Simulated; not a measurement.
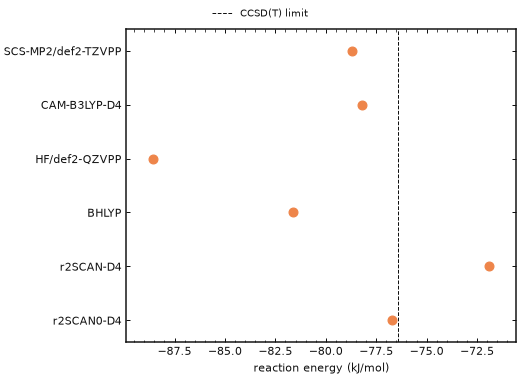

Electronic reaction energy of SiCl₂ (Cl[Si]Cl) [singlet] + SnH₃OF ([OH][SnH2][F]) → SiClF (F[Si]Cl) [singlet] + SnH₃OCl ([OH][SnH2][Cl]) (SMILES in brackets) at several levels (functionals in def2-TZVPP unless a basis is named), isolated molecules at PBE0-D4 triple-zeta geometries, minima by their frequencies, no zero-point or thermal terms. The line is frozen-core CCSD(T) at the basis limit (MP2 extrapolated from triple and quadruple zeta, plus CCSD(T) less MP2 in a smaller set). No dispersion term is added to BHLYP. The distance of SCS-MP2/def2-TZVPP to the limit includes basis error. Core potentials past Kr.

> What do zero-point energy and temperature add?

Zero-point change 0.6 kJ/mol; at 298.15 K and 1 bar the CCSD(T) limit plus thermal terms gives an enthalpy of reaction of −75.8 and a free energy of −77.6 kJ/mol (harmonic PBE0-D4 modes, ideal gas).

> Give the values.

| level | kJ/mol | less CCSD(T) limit |
| --- | --- | --- |
| SCS-MP2/def2-TZVPP | −78.7 | −2.3 |
| CAM-B3LYP-D4 | −78.2 | −1.8 |
| HF/def2-QZVPP | −88.6 | −12.1 |
| BHLYP | −81.6 | −5.2 |
| r2SCAN-D4 | −71.9 | 4.6 |
| r2SCAN0-D4 | −76.7 | −0.3 |
| CCSD(T) limit | −76.4 | 0.0 |

Known limits of this run: outer-core shells are correlated without core-valence functions, which makes the correlated values less sure; spin-orbit coupling is left out, and with Sn it can shift these values.
